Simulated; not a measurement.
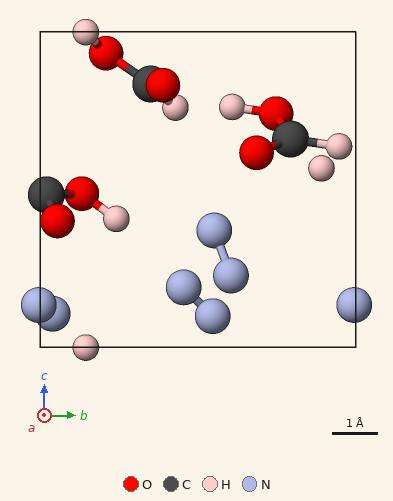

Starting frame of a dynamics run of a periodic cell with 3 HCOOH + 3 N2 at 1.016 g/cm³. The picture is a ball-and-stick view of the simulation cell, seen along the a axis.

The calculation used DFT PBE-D3(BJ), scalar-relativistic, plane waves, PAW.

Input file:
```yaml
accuracy: low
crystal:
  lattice:
    - [7.133492, 0.0, 0.0]
    - [0.0, 7.133492, 0.0]
    - [0.0, 0.0, 7.133492]
  atoms:
    - { symbol: O, position: [0.71735934, 0.74781021, 0.74064171] }
    - { symbol: C, position: [0.87942113, 0.79369924, 0.66009849] }
    - { symbol: O, position: [1.00465098, 0.68582406, 0.61641632] }
    - { symbol: H, position: [0.70827439, 0.60883728, 0.76167391] }
    - { symbol: H, position: [0.88623225, 0.9473157, 0.63662405] }
    - { symbol: O, position: [0.16047502, 0.13218561, 0.48682407] }
    - { symbol: C, position: [0.31280666, 0.01958668, 0.4832084] }
    - { symbol: O, position: [0.45728116, 0.05479994, 0.40012547] }
    - { symbol: H, position: [0.18708006, 0.2413995, 0.40687279] }
    - { symbol: H, position: [0.28412268, -0.10830468, 0.56705181] }
    - { symbol: O, position: [0.39894995, 0.20877982, 0.93210719] }
    - { symbol: C, position: [0.4725746, 0.35041656, 0.83446776] }
    - { symbol: O, position: [0.63915661, 0.38907514, 0.83066452] }
    - { symbol: H, position: [0.50171608, 0.14453616, 0.99889347] }
    - { symbol: H, position: [0.36188913, 0.4287261, 0.7595499] }
    - { symbol: "N", position: [0.52543138, 0.55177188, 0.37025672] }
    - { symbol: "N", position: [0.5513879, 0.6047659, 0.22735503] }
    - { symbol: "N", position: [0.00490496, 0.54684224, 0.09851581] }
    - { symbol: "N", position: [0.08916178, 0.45483986, 0.1897513] }
    - { symbol: "N", position: [0.91237102, -0.0045204, 0.13382156] }
    - { symbol: "N", position: [0.76666432, 0.03944951, 0.10611242] }
basis:
  ecutwfc: 420.0
kpoints:
  mp_grid: { grid: [1, 1, 1] }
hamiltonian:
  xc: pbe
  dispersion: d3bj
scf:
  occupations: { method: fermi_dirac, width: 0.02 }
  lower_state_search: "off"
md:
  timestep: 0.5
  n_steps: 300
  ensemble: nvt_langevin
  temperature: 400.0
  initial_velocities: maxwell_boltzmann
  seed: 669855
  friction: 0.02
```

Command:
```bash
dft run input.yaml --threads 1 --pin off --max-ram 3072MiB --backend cpu --events-out ev --progress --plain --runs-dir out
```

What does the trajectory do?

Over the second half the temperature averages 415 K (spread ±63 K). The potential energy in the second half lies on average 39.5 meV per atom above the first frame. In the second half of the run the atoms are, in the root-mean-square, this far from where they began (common drift taken out): N 0.60 Å, H 0.44 Å, O 0.40 Å, C 0.29 Å. The heavy atoms stay within a fraction of a molecule's size of their starting places; so short a run doesn't tell a liquid from a solid.

Along the run (each row but the first and the last is the mean over the interval that it begins):

```tsv
time (fs)	potential energy (meV/atom)	T (K)
0.0	0.0	381
18.5	22.2	367
37.0	30.1	379
55.5	36.5	352
74.0	39.7	356
92.5	36.7	406
111.0	42.3	400
129.5	39.8	480
148.0	34.3	571
```

The paths of the atoms:

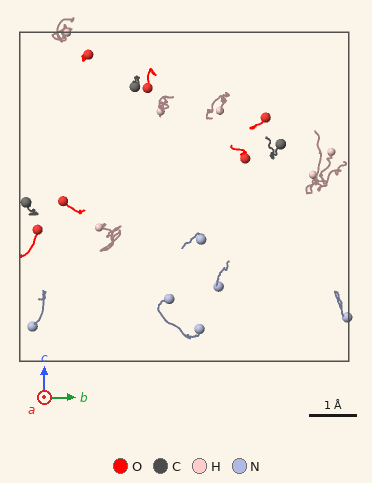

Limits of the set-up: the program's low-accuracy preset was used; the periodic images lie only 7.1 Å apart, so the values are limited by the cell's size.

Cost: the PBE-D3(BJ) dynamics run behind this (21 atoms in its input) took 8.8 min of wall time on one thread of Arm Neoverse V1, with a peak memory of 0.41 GiB. The host was shared, so the time is rough. The program was a development build.
